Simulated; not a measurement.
# Electronic density of states of amorphous 62In₂O₃-38SiO₂ (mol %)

Amorphous 62In₂O₃-38SiO₂ (mol %). The cell has 89 atoms. It was melted and quenched with a classical force field, with Sc in place of In, then relaxed with the functional used here. Calculated with the r²SCAN functional (a plane-wave cutoff of 500 eV and the Γ point alone). The curves show what each element contributes.

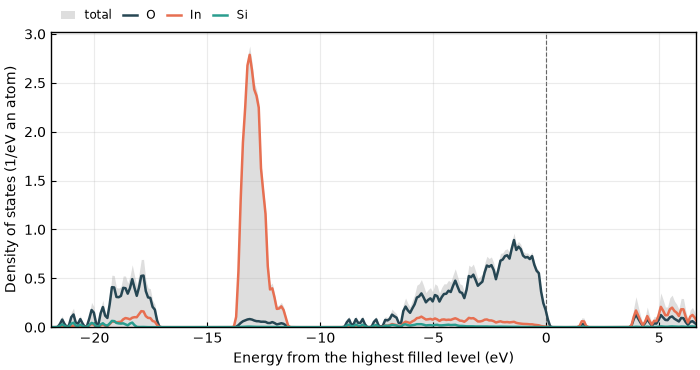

Filled and empty levels are 1.6 eV apart. Only the Γ point was run; other k-points may narrow this a little. The uppermost 1.5 eV of filled states are almost all O p. From −13.7 to −11.4 eV lie the In d states, 10 electrons an atom; r²SCAN puts them too high, by one to three eV. The lone peak at 1.6 eV is a single level: the Γ point catches only the bottom of that band, and more k-points would fill the empty stretch above it. r²SCAN as a rule gives too small a gap. Spin–orbit coupling is left out. Another cell of the same composition would give somewhat different levels, above all at the edges of the gap, where single levels can stand apart from the rest.

The run (SCF and DOS, r2SCAN, In26Si8O55, 89 atoms, k-mesh 1×1×1, cutoff 500 eV) took 70 s on 4 threads of Arm Neoverse V1, shared host.
